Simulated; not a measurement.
# Charge states of O_i in GaN

An O interstitial, placed in a void of the lattice (O_i) in GaN (F4̄3m), in a supercell of 54 atoms, by r²SCAN. Formation energies are given with chemical potentials of the pure elements. The solid line is the lowest formation energy, dotted lines continue each charge state, and the slope is the charge.

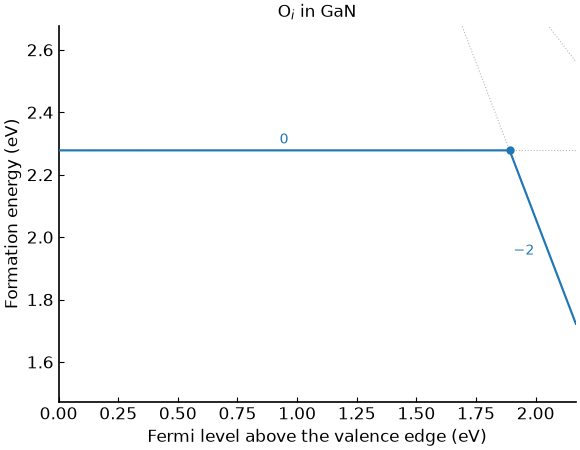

From the valence edge to the conduction edge the lowest charge state goes 0 → −2. The transition level is ε(0/−2) = 1.89 eV above the valence edge. −1 is never the lowest state: the defect goes from 0 straight to −2, which is called negative-U behaviour.

```
charge state  formation energy at the valence edge (eV)  at the conduction edge (eV)
           0                                       2.28                         2.28
          −1                                       4.73                         2.56
          −2                                       6.06                         1.72
```

Charge states from 0 to −2 were run. Only this site was run; in some charge states another one may be lower. The corrections for finite cell size reach 0.65 eV. The gap is 2.17 eV in r²SCAN, as a rule still less than the measured one. The chemical potential of O is that of the pure element; where a compound with the host's elements holds it more firmly, the true limit is lower, which raises all these energies alike and leaves the levels alone.

Values given without a source come from calculations.

Measured cost of this study's runs, whether or not they are used above, all on 4 threads of Arm Neoverse N1, shared host:

| run | level | formula | atoms | charge | k-mesh | cutoff | runs | wall time |
| --- | --- | --- | --- | --- | --- | --- | --- | --- |
| relaxation of atoms | r2SCAN | Ga27N27O | 55 | -2 | 2×2×2 | 500 eV | 1 | 8.6 min |
| relaxation of atoms | r2SCAN, spin-polarised | Ga27N27O | 55 | -1 | 2×2×2 | 500 eV | 1 | 27 min |
| relaxation of atoms | r2SCAN | Ga27N27O | 55 | 0 | 2×2×2 | 500 eV | 1 | 41 min |
| relaxation of atoms | r2SCAN | GaN | 2 | 0 | 6×6×6 | 500 eV | 1 | 2.6 s |
| SCF, from a saved state | r2SCAN | Ga27N27O | 55 | -2 | 2×2×2 | 500 eV | 1 | 2.2 min |
| SCF, from a saved state | r2SCAN | Ga27N27O | 55 | 0 | 2×2×2 | 500 eV | 2 | 96 to 98 s each |
| SCF and fields at the nuclei, from a saved state | r2SCAN, spin-polarised | Ga27N27O | 55 | -1 | 2×2×2 | 500 eV | 1 | 3.8 min |
| SCF and bands | r2SCAN | GaN | 2 | 0 | 6×6×6 | 500 eV | 1 | 2.5 s |
| place-levels (post-processing) | r2SCAN | Ga27N27O | 55 | 0 | – | – | 1 | 0.4 s |

Each time is that of one step. Some steps read the files of earlier runs, which need not all be listed here.
